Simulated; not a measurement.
# Geometry relaxation of CH2F2

- system: CH2F2
- method: PBE0/def2-SVP, RKS

The geometry comes from this level: PBE0-D4/def2-TZVP.

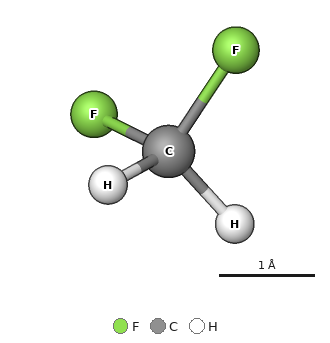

**Figure 1.** The structure as given in the input (ball-and-stick view, seen at a tilt). Bond lengths as drawn: C–F 1.35 Å and C–H 1.09 Å.

## The input
```yaml
crystal:
  periodic: [false, false, false]
  atoms:
    - {symbol: F, position_ang: [-1.073300, 0.191200, 0.698300]}
    - {symbol: C, position_ang: [0.010100, -0.016900, -0.082300]}
    - {symbol: F, position_ang: [1.090500, -0.179200, 0.713200]}
    - {symbol: H, position_ang: [-0.142700, -0.932900, -0.659500]}
    - {symbol: H, position_ang: [0.165300, 0.864200, -0.711100]}
basis:
  gaussian: {orbitals: def2-SVP}
magnetization: {spin_polarized: false}
hamiltonian: {xc: pbe0}
relax: {}
```

Launched with:
```bash
dft run job.yaml --threads 1 --pin off --max-ram 3480MiB --events-out events.jsonl --progress --plain --runs-dir runs
```

## Log
```
The last accepted step is kept in runs//last_step.txt (removed where the run ends without a failure and the disk answers)
Functional definition: PBE0
  name "PBE0"
  parameter a = 0.25
  parameter kappa = 0.804
  parameter beta = 0.06672455060314922
  exchange = (1 - a)*pbe_x(kappa = kappa, mu = beta*pi^2/3) + a*exact_x
  correlation = pbe_c(beta = beta)
555 factors; integrals over basis functions are off by at most 2.2e-4 eV
mean field evaluation 1: about -6490.7277 eV, gradient 2.4e1 eV
mean field evaluation 2: about -6490.6783 eV, gradient 2.5e1 eV
mean field evaluation 4: about -6491.5891 eV, gradient 7.8e-1 eV
mean field evaluation 8: about -6491.5893 eV, gradient 9.7e-4 eV
mean field -6491.58929752 eV, -238.5615065266 hartree, gradient 8.3e-5 eV, S^2 0.000000; 0 other end points of the search recorded, 0 dependent functions left out
the calculation of the forces begins
reference -6491.58931052 eV, -238.5615070042 hartree; 13, 13 occupied and 39, 39 virtual orbitals, 555 factors
relax step   1: F+E_penalty+E_count = -6491.58929752 eV  Δ(F+E_penalty+E_count) = +0.000e0 eV  max|allowed force component| = 8.842e-1 eV/Å  Δτ_max = 0.0000 Å  (20 SCF iters, accepted)
these checks for a lower state are left out or cut short: starts, cluster_reference, orbital_swaps, neighbouring_geometries, increment
555 factors; integrals over basis functions are off by at most 2.3e-4 eV
mean field evaluation 16: about -6491.5952 eV, gradient 3.3e-6 eV
mean field -6491.59515867 eV, -238.5617219199 hartree, gradient 1.2e-5 eV, S^2 0.000000; 0 other end points of the search recorded, 0 dependent functions left out
the calculation of the forces begins
reference -6491.59517162 eV, -238.5617223956 hartree; 13, 13 occupied and 39, 39 virtual orbitals, 555 factors
relax step   2: F+E_penalty+E_count = -6491.59515867 eV  Δ(F+E_penalty+E_count) = -5.861e-3 eV  max|allowed force component| = 3.492e-1 eV/Å  Δτ_max = 0.0068 Å  (22 SCF iters, accepted)
these checks for a lower state are left out or cut short: starts, cluster_reference, orbital_swaps, neighbouring_geometries, increment
555 factors; integrals over basis functions are off by at most 2.3e-4 eV
mean field -6491.59628517 eV, -238.5617633181 hartree, gradient 1.2e-5 eV, S^2 0.000000; 0 other end points of the search recorded, 0 dependent functions left out
the calculation of the forces begins
reference -6491.59629807 eV, -238.5617637919 hartree; 13, 13 occupied and 39, 39 virtual orbitals, 555 factors
relax step   3: F+E_penalty+E_count = -6491.59628517 eV  Δ(F+E_penalty+E_count) = -1.127e-3 eV  max|allowed force component| = 1.301e-2 eV/Å  Δτ_max = 0.0043 Å  (22 SCF iters, accepted)
these checks for a lower state are left out or cut short: starts, cluster_reference, orbital_swaps, neighbouring_geometries, increment
555 factors; integrals over basis functions are off by at most 2.3e-4 eV
mean field -6491.59629436 eV, -238.5617636558 hartree, gradient 2.3e-5 eV, S^2 0.000000; 0 other end points of the search recorded, 0 dependent functions left out
the calculation of the forces begins
reference -6491.59630726 eV, -238.5617641296 hartree; 13, 13 occupied and 39, 39 virtual orbitals, 555 factors
relax step   4: F+E_penalty+E_count = -6491.59629436 eV  Δ(F+E_penalty+E_count) = -9.188e-6 eV  max|allowed force component| = 3.046e-3 eV/Å  Δτ_max = 0.0005 Å  (16 SCF iters, accepted)
555 factors; integrals over basis functions are off by at most 2.3e-4 eV
mean field evaluation 32: about -6491.5961 eV, gradient 7.8e-1 eV
```

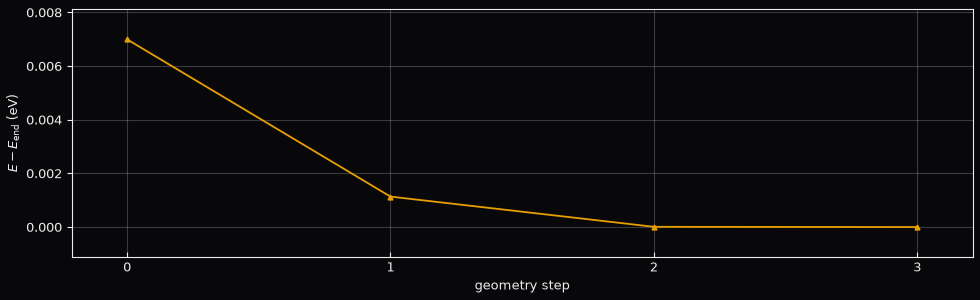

**Figure 2.** Progress of the relaxation, step by step (the first geometry is step 0 here and step 1 in the log). C2 moves most after the best rigid fit: 0.011 Å. Largest moves by element: C 0.011 Å, H 0.007 Å, F 0.002 Å. Distances before and after: C2–H4 1.093 → 1.105 Å, C2–F3 1.351 → 1.344 Å. The energy falls by 0.007 eV in 3 geometry steps. Largest force component: 0.88 eV/Å at the start, 0.003 eV/Å at the end. (Atoms are counted from 1 in the order of the input.)

```
mean field -6491.59629436 eV, -238.5617636558 hartree, gradient 2.3e-5 eV, S^2 0.000000; 1 other end points of the search recorded, 0 dependent functions left out
the calculation of the forces begins
reference -6491.59630726 eV, -238.5617641296 hartree; 13, 13 occupied and 39, 39 virtual orbitals, 555 factors
Total energy: -6491.59630726 eV, -238.5617641296 hartree
Atom 0 at    -1.071569     0.190934     0.699095 Å, force     0.003039    -0.000521    -0.000088 eV/Å
Atom 1 at     0.010101    -0.016547    -0.071252 Å, force     0.000005    -0.000076    -0.001890 eV/Å
Atom 2 at     1.088775    -0.178882     0.713991 Å, force    -0.003046     0.000521    -0.000137 eV/Å
Atom 3 at    -0.142980    -0.934747    -0.665788 Å, force     0.000233     0.001397     0.001022 eV/Å
Atom 4 at     0.165573     0.865642    -0.717446 Å, force    -0.000232    -0.001321     0.001094 eV/Å
Dipole moment:     0.000722    -0.010872    -0.374625 e Å
```

## Trajectory as extended XYZ (Å, eV, eV/Å), 4 frames, from step=1 to step=4
```
5
Properties=species:S:1:pos:R:3:forces:R:3 step=1 energy=-6491.58930
F    -1.0733    0.1912    0.6983    0.1689  -0.0347  -0.1920
C     0.0101   -0.0169   -0.0823   -0.0005   0.0294   0.8842
F     1.0905   -0.1792    0.7132   -0.1684   0.0230  -0.1941
H    -0.1427   -0.9329   -0.6595   -0.0417  -0.2524  -0.2431
H     0.1653    0.8642   -0.7111    0.0417   0.2346  -0.2551
5
Properties=species:S:1:pos:R:3:forces:R:3 step=2 energy=-6491.59516
F    -1.0735    0.1912    0.6985    0.1103  -0.0214  -0.0878
C     0.0101   -0.0167   -0.0755   -0.0002   0.0110   0.3492
F     1.0907   -0.1792    0.7134   -0.1101   0.0163  -0.0894
H    -0.1430   -0.9349   -0.6630   -0.0120  -0.0732  -0.0843
H     0.1656    0.8660   -0.7147    0.0121   0.0673  -0.0877
5
Properties=species:S:1:pos:R:3:forces:R:3 step=3 energy=-6491.59628
F    -1.0715    0.1909    0.6986   -0.0077   0.0017   0.0129
C     0.0101   -0.0165   -0.0712    0.0000  -0.0003  -0.0124
F     1.0887   -0.1789    0.7135    0.0077  -0.0010   0.0130
H    -0.1430   -0.9347   -0.6653   -0.0005  -0.0032  -0.0067
H     0.1656    0.8657   -0.7170    0.0005   0.0028  -0.0068
5
Properties=species:S:1:pos:R:3:forces:R:3 step=4 energy=-6491.59629
F    -1.0716    0.1909    0.6991    0.0030  -0.0005  -0.0001
C     0.0101   -0.0165   -0.0713    0.0000  -0.0001  -0.0019
F     1.0888   -0.1789    0.7140   -0.0030   0.0005  -0.0001
H    -0.1430   -0.9347   -0.6658    0.0002   0.0014   0.0010
H     0.1656    0.8656   -0.7174   -0.0002  -0.0013   0.0011
```

## Summary

- outcome: converged
- total energy: −238.561764 hartree
- basis functions: 52
- largest force: 0.003 eV/Å
- SCF solution under orbital rotations: stable
- dipole moment: 1.80 D
- hardware: 1 thread of Arm Neoverse V2, 24 GiB of memory available, shared host
- wall time: 4.2 s
- peak memory: 0.1 GiB
